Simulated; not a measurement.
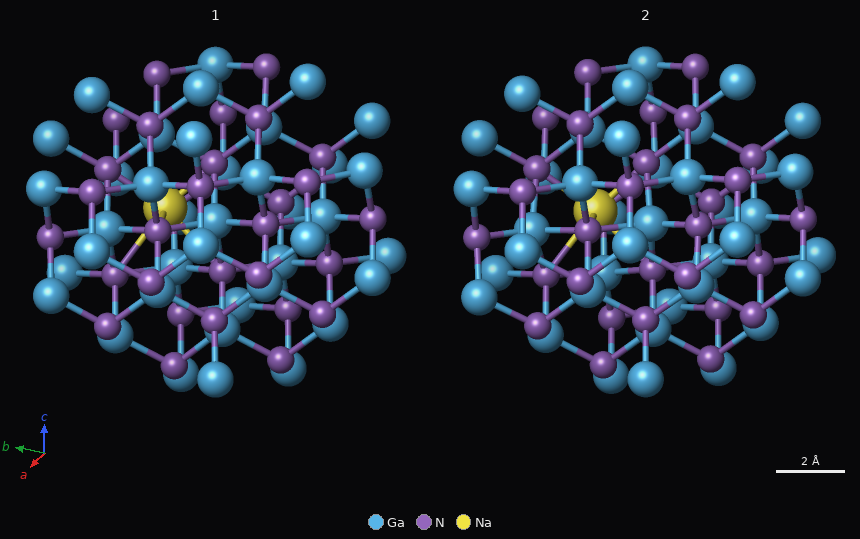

Two geometries of a defect cell of composition Ga96N96Na (cell charge +1), drawn at one scale. One is the start of a relaxation, the other its converged end. Style: ball-and-stick. Shown: the atoms within 5.8 Å of the atom that moves most (axes of the cell of the calculation (origin shifted)), from a free direction.

All numbers below come from an electronic-structure code, DFT, PBEsol, PAW, plane waves. Set-up: plane-wave cutoff 420 eV; k-point mesh 1 × 1 × 1; mesh shifted by (0.25, 0.25, 0.25); no spin polarisation; atoms relaxed in a fixed cell; force threshold 0.03 eV/Å; at most 80 steps.

> Which one is relaxed?

Structure 2 is the relaxed one. After 3 geometry steps the energy has fallen by 3.996 eV per cell of the calculation. The largest force component goes from 3.9 to 0.019 eV/Å. The atom that moves furthest is a Ga atom (0.23 Å along [−3 −2 −3]). By element the largest moves are Ga 0.23 Å, N 0.15 Å, Na 0.09 Å. The lattice vectors keep their values. Near-neighbour distances that change, for instance: Ga–Na 2.355 → 2.564 Å, Ga–Na 2.086 → 2.280 Å, Ga–Na 2.118 → 2.281 Å, Ga–Na 2.400 → 2.563 Å. Among the angles between lasting bonds that change: Ga–N–Ga 109.2° → 122.6°, Ga–N–Ga 111.0° → 122.8°, N–Ga–N 112.0° → 102.7°. Cost: 9.7 s on 1 × NVIDIA GB200 with 8 threads of Arm Neoverse-V2, peak memory 2.8 GiB.

Limits of the set-up: the cell is charged, on a uniform background, and energies carry no finite-size correction.
